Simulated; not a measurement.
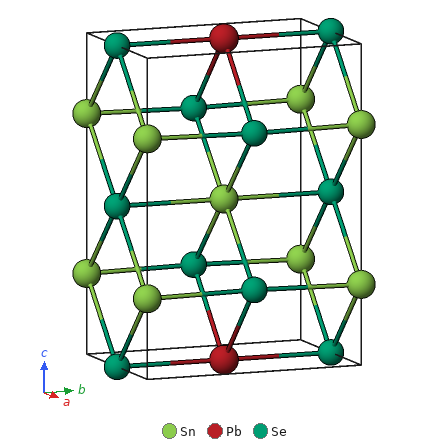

System: Sn₃PbSe₄, space group Pmmm (No. 47) (cell built by us, not taken from a database). The picture shows the cell.

Input of the run:
```
crystal:
  lattice:
    - [4.3114866855, 0.0, 0.0]
    - [0.0, 6.102599962, 0.0]
    - [0.0, 0.0, 8.6291840835]
  atoms:
    - { symbol: Sn, position: [0.0, 0.0, 0.7489144293] }
    - { symbol: Sn, position: [0.0, 0.0, 0.2510855707] }
    - { symbol: Sn, position: [0.5, 0.5, 0.5] }
    - { symbol: Pb, position: [0.5, 0.5, 0.0] }
    - { symbol: Se, position: [0.0, 0.5, 0.7437728666] }
    - { symbol: Se, position: [0.5, 0.0, 0.0] }
    - { symbol: Se, position: [0.0, 0.5, 0.2562271334] }
    - { symbol: Se, position: [0.5, 0.0, 0.5] }
basis:
  ecutwfc: 420
kpoints:
  mp_grid: { grid: [8, 6, 4] }
hamiltonian:
  xc: pbe
scf:
  occupations: { method: gaussian, width: 0.01 }
output:
  forces: true
  stress: true
  eigenvalues: true
elastic:
  mode: relaxed_ion
  stencil: two_point
```

Command:
```bash
dft run input.yaml --threads 4 --pin off --max-ram 8192MiB --backend cpu --events-out ev --progress --plain --runs-dir out
```

Method: elastic stress-strain coefficients at zero temperature from small strains of the given cell, Voigt order xx yy zz yz xz xy, Cartesian axes of the cell vectors; plane waves with PAW datasets, Γ-centred k mesh. Level: PBE, no spin polarisation.

```csv
setting,value
wave cutoff,420 eV
k mesh,8×6×4
occupations,Gaussian
smearing width,0.01 eV
ions,relaxed
strain amplitude,0.002
```

What does the calculation give for the Young's modulus as a function of direction in the xy, xz and yz planes?

Over all directions E runs from 48 to 119 GPa, a ratio of 2.5. E is 57 GPa along x, 119 GPa along y and 57 GPa along z, and 59 GPa along the body diagonal x + y + z. The Hill averages are K = 48 GPa and G = 29 GPa, Poisson's ratio 0.25; K/G = 1.68.

Stiffness matrix C (GPa), Voigt order:
```
      xx     yy    zz    yz    xz    xy
xx  84.5   11.5  48.2   0.0   0.0   0.0
yy  11.5  120.7  11.6   0.0   0.0   0.0
zz  48.2   11.6  84.7   0.0   0.0   0.0
yz   0.0    0.0   0.0  17.6   0.0   0.0
xz   0.0    0.0   0.0   0.0  54.3   0.0
xy   0.0    0.0   0.0   0.0   0.0  18.1
```

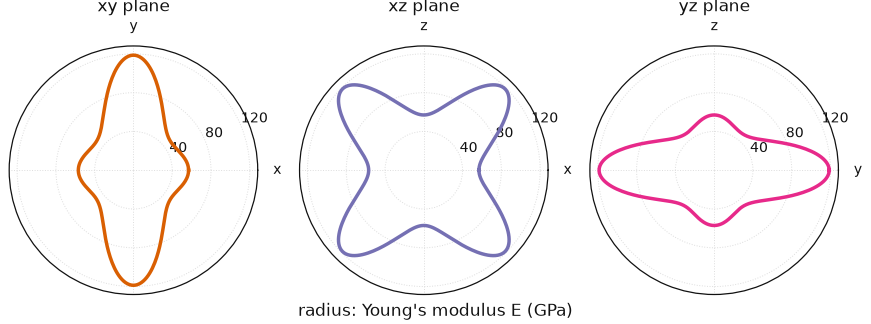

Note: a crossing between the sampled k points may be missed; cell is a saddle point at the zone centre.

Run time: the PBE elastic-constant run behind this (8 atoms in its input) needed 16 min of wall time on 4 threads of Arm Neoverse V1, with a peak memory of 1.7 GiB. The host was shared with other jobs. The program was a development build.
